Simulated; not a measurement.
## Electronic structure of CH₂F₃Ga (GaH2(CF3)) in real space

```xyz
7

Ga    0.5933    1.0053    0.0014
H     2.1464    0.9049    0.0211
H    -0.2287    2.3233   -0.0982
C    -0.4347   -0.7263    0.0409
F     0.1794   -1.7157    0.7263
F    -0.5735   -1.1698   -1.2403
F    -1.6822   -0.6217    0.5488
```

Geometry: r2SCAN-D4/def2-SVP.

Theory: RKS PBE0-D4/def2-TZVP.

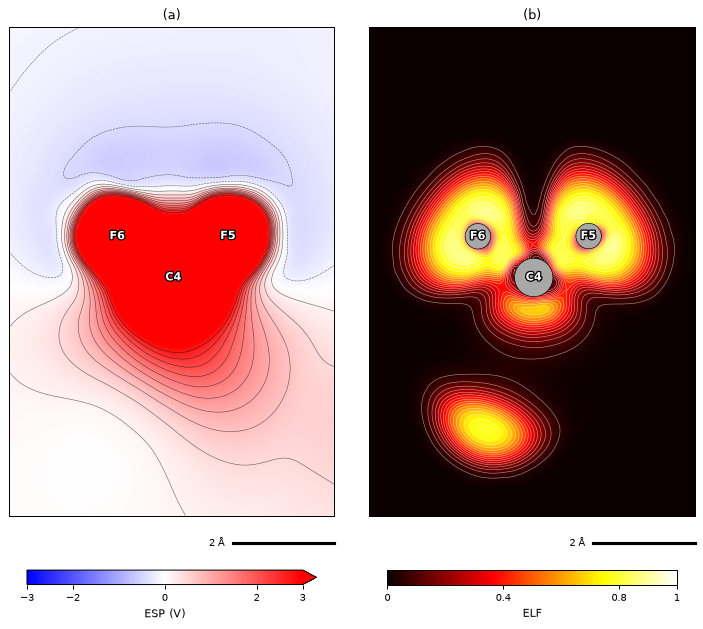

Figure 1. (a) electrostatic potential; (b) electron localisation function on the plane of atoms F5, C4 and F6. Grey discs cover the atomic cores in the ELF map.

**Read the bonding off the picture.**

The plane passes through C and F nuclei.
C–F (1.35 Å): the ELF peaks at about 0.85 between the atoms, as expected for a shared but strongly polarised pair.
The ELF also peaks beside F6 and F5, away from the bonds: lone-pair regions.
In this plane, outside the dense part of the molecule, the potential is most negative (−0.7 V) near F5.

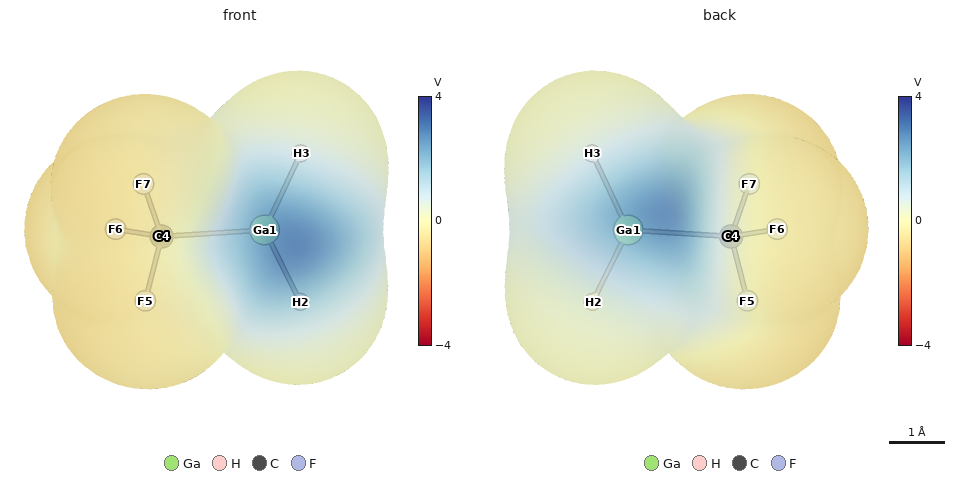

Figure 2. The electrostatic potential painted on the density surface at 0.001 e/bohr³, seen from the front and from behind; the colour scale runs from red (negative) to blue (positive).

**Describe the electrostatic potential map.**

The most negative region (about −0.6 V) lies over F5, F6 and F7, the most positive (about +3.0 V) over Ga1.

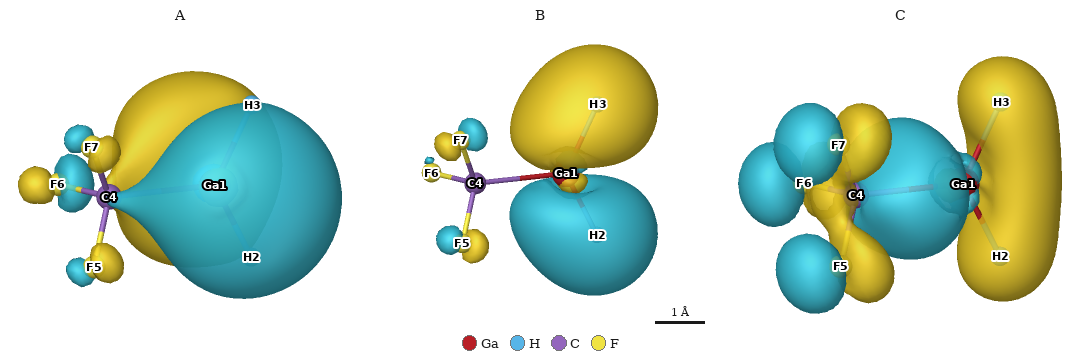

Figure 3. Three frontier orbitals at ±0.08 Å⁻³ᐟ² (yellow and cyan are the two phases), in no order.

**Which picture is the HOMO−1, the HOMO and the LUMO?**

B is the HOMO−1 (−9.30 eV). Its weight (Hirshfeld) is mainly on Ga1 (about 40 %), H3 (about 30 %) and H2 (about 30 %). C is the HOMO (−8.70 eV). It lies mainly on C4 (about 30 %), Ga1 (about 25 %), F6 (about 10 %), F5 (about 10 %), F7 (about 10 %) and H2 (about 5 %). A is the LUMO (−2.27 eV). It lies mainly on Ga1 (about 80 %).

**What is the HOMO–LUMO gap?**

6.43 eV between the orbital energies.

The PBE0-D4/def2-TZVP single point behind this (7 atoms in its input) took 2.2 s on 4 threads of Arm Neoverse V1. Command: `dft run in.yaml --threads 4 --pin off --events-out ev --progress --plain --max-ram 3916MiB`. The host was shared, so the time is rough. The program was a development build.
